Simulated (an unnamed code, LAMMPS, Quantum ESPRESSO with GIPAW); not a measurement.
# From 27Al NMR to local structure in P8Al4Ca3O29

The model is an aluminophosphate glass of 44 atoms, P8Al4Ca3O29, relaxed by DFT. Its 27Al parameters were calculated by GIPAW (PBE, shifts against aqueous Al3+), field gradients by PAW.

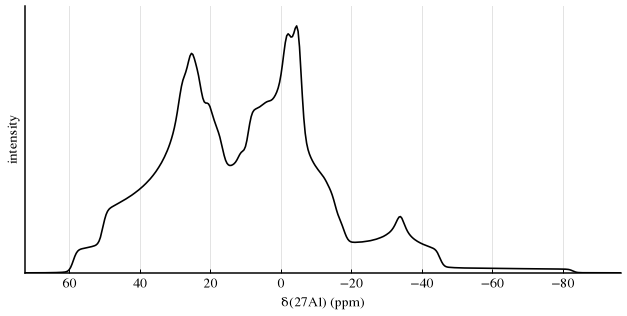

Simulated spectrum: 27Al fast MAS, 14.1 T (156.6 MHz), central transition to second order, lines broadened by 2 ppm; rigid lattice, with dipolar and J couplings and satellite transitions left out. Well-separated maxima, weaker and overlapping ones left out (ppm: height): 25.3: 0.89, -4.6: 1.00, -34.0: 0.23.

```csv
line,δ_iso (ppm),span on the shift scale (ppm),|C_Q| (MHz),η_Q
1,59.0,91.1,10.50,0.88
2,50.5,75.6,8.46,0.90
3,34.7,30.2,13.82,0.19
4,9.5,76.3,6.42,0.76
```

Which structural unit stands behind each line?

In the model: Al[4]: lines 1, 2, 3; Al[5]: line 4. The classes stand apart in shift or in quadrupolar coupling.

```csv
atom,surroundings,further,mean bond (Å),bridge angle (°),δ_iso (ppm)
Al11,Al[4],"next 1 Al, 3 P",1.748,137,59.0
Al9,Al[4],"next 1 Al, 3 P",1.765,141,50.5
Al10,Al[4],next 4 P,1.772,144,34.7
Al12,Al[5],next 5 P,1.893,140,9.5
```

Higher coordination shields Al: the mean shift drops by 39 ppm for each further neighbour, judged on single atoms in some classes. A cell this small, quenched at 100 K/ps, samples local units but gives no reliable shares of them. Strain and the lack of motion tend to raise the couplings of tetrahedral and modifier sites above measured ones. In tests on four oxide crystals this set-up gave field gradients 4 to 9 % above those of a second PAW code at oxygen, and 6 % below at Al in corundum. The response used a single k-point, (¼, ¼, ¼). In tests on three oxide cells of about 25 atoms that left errors of 1 to 3.5 ppm on Si and Al, under 1 ppm on B, Li and H and 5 to 12 ppm on O (r.m.s., against a shifted 2×2×2 mesh); other nuclei were not tested. Spans missed by up to 10 ppm on Si and Al and by tens of ppm on O, so none are given for anions. The reference line of 27Al has a scatter of 4.0 ppm.

Measured cost of this study's runs, whether or not they are used above (PBE, Ca3Al4P8O29, 44 atoms), on shared hosts:

| program | run | k-mesh | cutoff | hardware | wall time |
| --- | --- | --- | --- | --- | --- |
| unnamed code | SCF and fields at the nuclei | 2×2×2 | 420 eV | 8 threads of Intel Xeon at 2.60GHz (Ice Lake) | 11 s |

Each time is that of one step. Some steps read the files of earlier runs, which need not all be listed here.

[Logs are printed without paths, hosts, clocks, repeated set-up lines and the standing remarks that a program may print on its own settings, such as how far it seeks lower states.]

[Hosts, paths, dates, database ids (printed as entryN), source tags and the programs' standing remarks are cut or masked in the printed files.]

[Where a shifted k mesh is named, it is that of the shielding runs; field gradients and relaxations by the unnamed code can have run on the unshifted mesh.]

[This study's Quantum ESPRESSO runs used a patched development version (8.0dev).]
